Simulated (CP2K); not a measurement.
# CH6Si (methylsilane) at MNDO

What is the vertical electron affinity of CH6Si (methylsilane) at MNDO? 

The results are computed with CP2K 2026.2.

1 further run of the same task is left out (it didn't finish).

## 1. The system as given

The species is CH6Si (8 atoms), meant as a singlet with charge 0. SMILES: `C[SiH3]`. The shape is that of a GFN2-xTB optimisation.

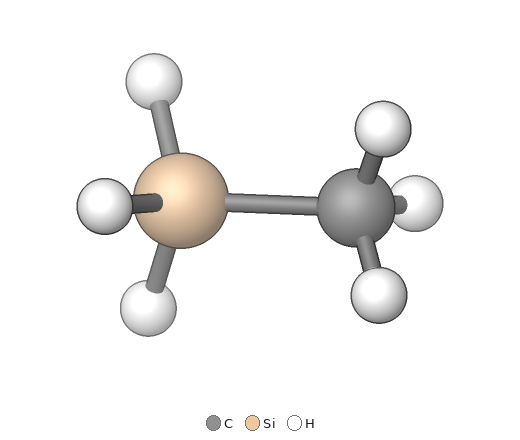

The structure, seen from a chosen angle (carbon grey, silicon light orange, hydrogen white).

## 2. Energy and forces at MNDO

The input, run.inp:

```
&GLOBAL
   PROJECT_NAME run
   RUN_TYPE ENERGY_FORCE
   PRINT_LEVEL MEDIUM
&END GLOBAL

&FORCE_EVAL
   METHOD QS
   &DFT
      CHARGE 0
      MULTIPLICITY 1
      &QS
         METHOD MNDO
         EPS_DEFAULT 1.0E-10
         &SE
            &COULOMB
               CUTOFF [angstrom] 50
               RC_RANGE [angstrom] 0
            &END COULOMB
            &EXCHANGE
               CUTOFF [angstrom] 50
               RC_RANGE [angstrom] 0
            &END EXCHANGE
         &END SE
      &END QS
      &POISSON
         PERIODIC NONE
         POISSON_SOLVER ANALYTIC
      &END POISSON
      &SCF
         SCF_GUESS ATOMIC
         EPS_SCF 1.0E-06
         MAX_SCF 100
         ADDED_MOS 4
         &DIAGONALIZATION
            ALGORITHM STANDARD
         &END DIAGONALIZATION
         &MIXING
            METHOD DIRECT_P_MIXING
            ALPHA 0.4
         &END MIXING
      &END SCF
      &PRINT
         &MOMENTS
            PERIODIC F
            REFERENCE COM
            MAX_MOMENT 1
         &END MOMENTS
         &MO ON
            ENERGIES T
            OCCUPATION_NUMBERS T
            NDIGITS 6
            &EACH
               QS_SCF 0
            &END EACH
            ADD_LAST NUMERIC
         &END MO
         &HIRSHFELD OFF
         &END HIRSHFELD
      &END PRINT
   &END DFT
   &SUBSYS
      &CELL
         ABC [angstrom] 18.8 18.9 19.4
         PERIODIC NONE
      &END CELL
      &COORD
         C      9.039090     9.862760     8.695590
         Si     9.387420     9.402320    10.501350
         H      7.987370     9.739520     8.452880
         H      9.608820     9.238670     8.012430
         H      9.303890    10.897040     8.493920
         H      8.600610    10.263140    11.387570
         H     10.812630     9.583590    10.786480
         H      9.019850     8.002960    10.730030
      &END COORD
   &END SUBSYS
   &PRINT
      &FORCES ON
      &END FORCES
   &END PRINT
&END FORCE_EVAL
```

Command:

```console
$ OMP_NUM_THREADS=1 cp2k.psmp run.inp > run.out
```

Output:

```text
CP2K| version string:                                       CP2K version 2026.2
 CP2K| Input file name                                                   run.inp

 GLOBAL| Basis set file name                                           BASIS_SET
 GLOBAL| Potential file name                                           POTENTIAL
 GLOBAL| Coordinate file name                                      __STD_INPUT__
 GLOBAL| Method name                                                        CP2K
 GLOBAL| Project name                                                        run
 GLOBAL| Run type                                                   ENERGY_FORCE
 GLOBAL| FFT library                                                       FFTW3
 GLOBAL| Diagonalization library                                       ScaLAPACK
 GLOBAL| Global print level                                               MEDIUM
 GLOBAL| Total number of message passing processes                             1
 GLOBAL| Number of threads for this process                                    1
 GLOBAL| CPU model name                                                  UNKNOWN

 CELL| Volume [angstrom^3]:                                          6893.208000
 CELL| Vector a [angstrom]:      18.800     0.000     0.000   |a| =    18.800000
 CELL| Vector b [angstrom]:       0.000    18.900     0.000   |b| =    18.900000
 CELL| Vector c [angstrom]:       0.000     0.000    19.400   |c| =    19.400000
 CELL| Angle (b,c), alpha [degree]:                                    90.000000
 CELL| Angle (a,c), beta  [degree]:                                    90.000000
 CELL| Angle (a,b), gamma [degree]:                                    90.000000
 CELL| Numerically orthorhombic:                                             YES
 CELL| Periodicity                                                          NONE

 GENERATE|  Preliminary Number of Bonds generated:                             0
 GENERATE|  Achieved consistency in connectivity generation.

                                   2008 - 2015

 SEMIEMPIRICAL|                             Coulomb Integral cutoff/taper values
 SEMIEMPIRICAL| Cutoff [a.u.]                                             94.486
 SEMIEMPIRICAL| Taper  [a.u.]                                             94.486
 SEMIEMPIRICAL| Range  [a.u.]                                              0.000

 SEMIEMPIRICAL|                            Exchange Integral cutoff/taper values
 SEMIEMPIRICAL| Cutoff [a.u.]                                             94.486
 SEMIEMPIRICAL| Taper  [a.u.]                                             94.486
 SEMIEMPIRICAL| Range  [a.u.]                                              0.000

 ATOMIC KIND INFORMATION

  1. Atomic kind: C                                     Number of atoms:       1

     Orbital Basis Set                                             Carbon_STO-6G

       Number of orbital shell sets:                                           2
       Number of orbital shells:                                               2
       Number of primitive Cartesian functions:                               12
       Number of Cartesian basis functions:                                    4
       Number of spherical basis functions:                                    4
       Norm type:                                                              2

     AE Potential information for                                         Carbon
       Gaussian exponent of the core charge distribution:               3.373250
       Electronic configuration (s p d ...):                       2   2   0   0

  2. Atomic kind: Si                                    Number of atoms:       1

     Orbital Basis Set                                            Silicon_STO-6G

       Number of orbital shell sets:                                           2
       Number of orbital shells:                                               2
       Number of primitive Cartesian functions:                               12
       Number of Cartesian basis functions:                                    4
       Number of spherical basis functions:                                    4
       Norm type:                                                              2

     AE Potential information for                                        Silicon
       Gaussian exponent of the core charge distribution:               1.623245
       Electronic configuration (s p d ...):                       2   2   0   0

  3. Atomic kind: H                                     Number of atoms:       6

     Orbital Basis Set                                           Hydrogen_STO-6G

       Number of orbital shell sets:                                           1
       Number of orbital shells:                                               1
       Number of primitive Cartesian functions:                                6
       Number of Cartesian basis functions:                                    1
       Number of spherical basis functions:                                    1
       Norm type:                                                              2

     AE Potential information for                                       Hydrogen
       Gaussian exponent of the core charge distribution:              12.500000
       Electronic configuration (s p d ...):                       1   0   0   0

 MOLECULE KIND INFORMATION

 All atoms are their own molecule, skipping detailed information

 TOTAL NUMBERS AND MAXIMUM NUMBERS

  Total number of            - Atomic kinds:                                   3
                             - Atoms:                                          8
                             - Shell sets:                                    10
                             - Shells:                                        10
                             - Primitive Cartesian functions:                 60
                             - Cartesian basis functions:                     14
                             - Spherical basis functions:                     14

  Maximum angular momentum of the orbital basis functions:                     1

 MODULE QUICKSTEP: ATOMIC COORDINATES IN ANGSTROM

   Atom Kind Element         X             Y             Z       Z(eff)     Mass
      1    1 C     6      9.039090      9.862760      8.695590   4.0000  12.0107
      2    2 Si   14      9.387420      9.402320     10.501350   4.0000  28.0855
      3    3 H     1      7.987370      9.739520      8.452880   1.0000   1.0079
      4    3 H     1      9.608820      9.238670      8.012430   1.0000   1.0079
      5    3 H     1      9.303890     10.897040      8.493920   1.0000   1.0079
      6    3 H     1      8.600610     10.263140     11.387570   1.0000   1.0079
      7    3 H     1     10.812630      9.583590     10.786480   1.0000   1.0079
      8    3 H     1      9.019850      8.002960     10.730030   1.0000   1.0079

 SCF PARAMETERS         Density guess:                                    ATOMIC
                        --------------------------------------------------------
                        max_scf:                                             100
                        max_scf_history:                                       0
                        max_diis:                                              4
                        --------------------------------------------------------
                        eps_scf:                                        1.00E-06
                        eps_scf_history:                                0.00E+00
                        eps_diis:                                       1.00E-01
                        eps_eigval:                                     1.00E-05
                        --------------------------------------------------------
                        level_shift [a.u.]:                             0.000000
                        added MOs                                         4    0
                        --------------------------------------------------------
                        Mixing method:                           DIRECT_P_MIXING
                        --------------------------------------------------------
                        No outer SCF

 PW_GRID| Information for grid number                                          1
 PW_GRID| Cutoff [a.u.]                                                      1.0
 PW_GRID| spherical cutoff:                                                   NO
 PW_GRID|   Bounds   1             -7       7                Points:          15
 PW_GRID|   Bounds   2             -9       8                Points:          18
 PW_GRID|   Bounds   3             -9       8                Points:          18
 PW_GRID| Volume element (a.u.^3)   9.572         Volume (a.u.^3)     46517.6739
 PW_GRID| Grid span                                                    FULLSPACE

 POISSON| Solver                                                        ANALYTIC
 POISSON| Periodicity                                                       NONE

 Extrapolation method: initial_guess

 Number of electrons:                                                         14
 Number of occupied orbitals:                                                  7
 Number of molecular orbitals:                                                11

 Number of orbital functions:                                                 14
 Number of independent orbital functions:                                     14

 SCF WAVEFUNCTION OPTIMIZATION

  Step     Update method      Time    Convergence         Total energy    Change
  ------------------------------------------------------------------------------
     1 P_Mix/Diag. 0.40E+00    0.0     0.84311318        -7.3185840387 -7.32E+00
     2 P_Mix/Diag. 0.40E+00    0.0     0.50705137        -8.4991111570 -1.18E+00
     3 P_Mix/Diag. 0.40E+00    0.0     0.30473507        -9.4065109312 -9.07E-01
     4 P_Mix/Diag. 0.40E+00    0.0     0.18313685       -10.0230189710 -6.17E-01
     5 P_Mix/Diag. 0.40E+00    0.0     0.11008331       -10.4190564264 -3.96E-01
     6 P_Mix/Diag. 0.40E+00    0.0     0.06619837       -10.6661931133 -2.47E-01
     7 DIIS/Diag.  0.26E-02    0.0     0.07491706       -10.8179670696 -1.52E-01
     8 DIIS/Diag.  0.65E-03    0.0     0.00506168       -11.0511880895 -2.33E-01
     9 DIIS/Diag.  0.17E-02    0.0     0.00347234       -11.0511583417  2.97E-05
    10 DIIS/Diag.  0.20E-02    0.0     0.00440961       -11.0511644734 -6.13E-06
    11 DIIS/Diag.  0.27E-03    0.0     0.00174150       -11.0511918219 -2.73E-05
    12 DIIS/Diag.  0.33E-04    0.0     0.00006801       -11.0511930129 -1.19E-06
    13 DIIS/Diag.  0.15E-04    0.0     0.00004186       -11.0511930193 -6.45E-09
    14 DIIS/Diag.  0.19E-05    0.0     0.00000754       -11.0511930210 -1.65E-09
    15 DIIS/Diag.  0.29E-06    0.0     0.00000107       -11.0511930210 -4.24E-11
    16 DIIS/Diag.  0.59E-07    0.0     0.00000055       -11.0511930210 -1.41E-12

  *** SCF run converged in    16 steps ***

  Core-core repulsion energy [eV]:                            514.30516347379910
  Core Hamiltonian energy [eV]:                              -412.91033336911681
  Two-electron integral energy [eV]:                         -804.22617094412942
  Electronic energy [eV]:                                    -815.02341884118152

  Total energy [eV]:                                         -300.71825536738237

  Atomic reference energy [eV]:                               300.44454835288241
  Heat of formation [kcal/mol]:                                -6.31183419988907

 MO| EIGENVALUES AND OCCUPATION NUMBERS
 MO|
 MO|  Index      Eigenvalue [a.u.]        Eigenvalue [eV]             Occupation
 MO|      1              -1.148788             -31.260118               2.000000
 MO|      2              -0.687090             -18.696663               2.000000
 MO|      3              -0.515910             -14.038638               2.000000
 MO|      4              -0.515844             -14.036820               2.000000
 MO|      5              -0.426983             -11.618807               2.000000
 MO|      6              -0.426964             -11.618290               2.000000
 MO|      7              -0.411907             -11.208564               2.000000
 MO|      8               0.080070               2.178827               0.000000
 MO|      9               0.080078               2.179031               0.000000
 MO|     10               0.086680               2.358692               0.000000
 MO|     11               0.107686               2.930299               0.000000
 MO| Sum:                                                              14.000000
 MO| E(Fermi):           -0.411907 a.u.        -11.208564 eV
 MO| Band gap:            0.491978 a.u.         13.387391 eV

 POPULATION ANALYSIS

  # Atom   Element   Kind        Atomic population                    Net charge
       1      C         1                 4.337340                     -0.337340
       2      Si        2                 2.600594                      1.399406
       3      H         3                 0.998950                      0.001050
       4      H         3                 0.998955                      0.001045
       5      H         3                 0.998916                      0.001084
       6      H         3                 1.355045                     -0.355045
       7      H         3                 1.355124                     -0.355124
       8      H         3                 1.355076                     -0.355076
 # Total charge                          14.000000                      0.000000

 SE_DIPOLE| Dipole type                                             non-periodic
 SE_DIPOLE| Moment [a.u.]           0.00539963      -0.00651909       0.02465123
 SE_DIPOLE| Moment [Debye]          0.01372449      -0.01656988       0.06265717
 SE_DIPOLE| Derivative [a.u.]       0.00000000       0.00000000       0.00000000

 ENERGY| Total FORCE_EVAL ( QS ) energy [hartree]            -11.051193021001957

 FORCES| Atomic forces [hartree/bohr]
 FORCES|   Atom     x               y               z               |f|
 FORCES|      1  9.06589591E-03 -1.18801491E-02  4.63132593E-02   4.86646319E-02
 FORCES|      2 -1.27546937E-03  1.72302024E-03 -6.84368724E-03   7.17158810E-03
 FORCES|      3 -1.40728053E-02 -2.05416204E-03 -1.75326467E-03   1.43295976E-02
 FORCES|      4  7.99683485E-03 -8.79677518E-03 -7.64641018E-03   1.41350702E-02
 FORCES|      5  3.87957677E-03  1.36160104E-02 -1.17526100E-03   1.42066214E-02
 FORCES|      6  1.66986599E-02 -1.82855274E-02 -1.85247549E-02   3.09252696E-02
 FORCES|      7 -3.01136782E-02 -3.89758205E-03 -5.77228221E-03   3.09086396E-02
 FORCES|      8  7.82098540E-03  2.95751652E-02 -4.59759914E-03   3.09353540E-02
 FORCES| Sum     2.77555756E-17 -1.17961196E-16  1.11022302E-16
 FORCES| Total atomic force                                       1.64350745E-16

 MEMORY| Estimated peak process memory [MiB]                                 138

 -------------------------------------------------------------------------------
 ----                             MULTIGRID INFO                            ----
 -------------------------------------------------------------------------------
 total grid count     :           930              cutoff [a.u.]            1.00

 -------------------------------------------------------------------------------
 -                                                                             -
 -                                T I M I N G                                  -
 -                                                                             -
 -------------------------------------------------------------------------------
 SUBROUTINE                       CALLS  ASD         SELF TIME        TOTAL TIME
                                MAXIMUM       AVERAGE  MAXIMUM  AVERAGE  MAXIMUM
 CP2K                                 1  1.0    0.002    0.002    0.024    0.024
 qs_forces                            1  2.0    0.000    0.000    0.018    0.018
 qs_energies                          1  3.0    0.000    0.000    0.017    0.017
 scf_env_do_scf                       1  4.0    0.000    0.000    0.016    0.016
 scf_env_do_scf_inner_loop           16  5.0    0.001    0.001    0.016    0.016
 qs_scf_new_mos                      16  6.0    0.000    0.000    0.011    0.011
 calculate_dm_sparse                 16  7.0    0.000    0.000    0.007    0.007
 cp_dbcsr_plus_fm_fm_t               16  8.0    0.000    0.000    0.007    0.007
 dbcsr_multiply_generic              16  9.0    0.000    0.000    0.005    0.005
 rebuild_ks_matrix                   17  6.8    0.000    0.000    0.004    0.004
 build_se_fock_matrix                17  7.8    0.000    0.000    0.004    0.004
 qs_ks_update_qs_env                 16  6.0    0.000    0.000    0.003    0.003
 build_fock_matrix_coulomb           17  8.8    0.001    0.001    0.003    0.003
 make_m2s                            32 10.0    0.000    0.000    0.003    0.003
 qs_init_subsys                       1  2.0    0.000    0.000    0.003    0.003
 -------------------------------------------------------------------------------

 -------------------------------------------------------------------------------
```

It took 0.22 s on 1 thread of Arm Neoverse V2, shared host.

(Part 1 of 2 ends here.)
